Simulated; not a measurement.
# Zone-centre vibrations of CaI₂

A single layer of CaI₂ with a hexagonal cell, 3.5 Å from its lowest to its highest nuclei; a = 4.346 Å in the plane. Zone-centre modes computed with LDA by linear response (a plane-wave cutoff of 420 eV and 6 × 6 × 1 k-points). Each line is drawn with a width of 6 cm⁻¹, chosen for the plot; the lines are those of transverse modes.

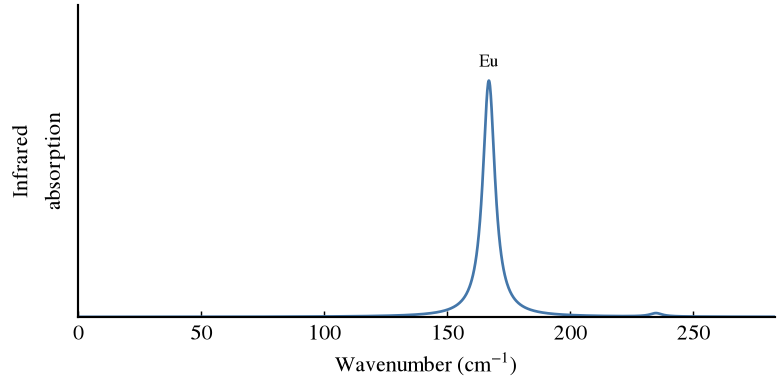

The primitive cell has three atoms, so there are 6 optical modes at the zone centre; they fall on four frequencies. The strongest infrared line is the Eu one at 166.9 cm⁻¹.

| frequency (cm⁻¹) | modes | symmetry | infrared (strongest = 100) |
| --- | --- | --- | --- |
| 71.5 | 2 | Eg | 0 |
| 92.1 | 1 | A1g | 0 |
| 166.9 | 2 | Eu | 100 |
| 234.8 | 1 | A2u | 1.5 |

Cost of the run (DFPT phonons, LDA, CaI2, 3 atoms, k-mesh 6×6×1, cutoff 420 eV): 2.2 min of wall time on 2 threads of Intel Xeon 6975P-C (Granite Rapids), shared host.
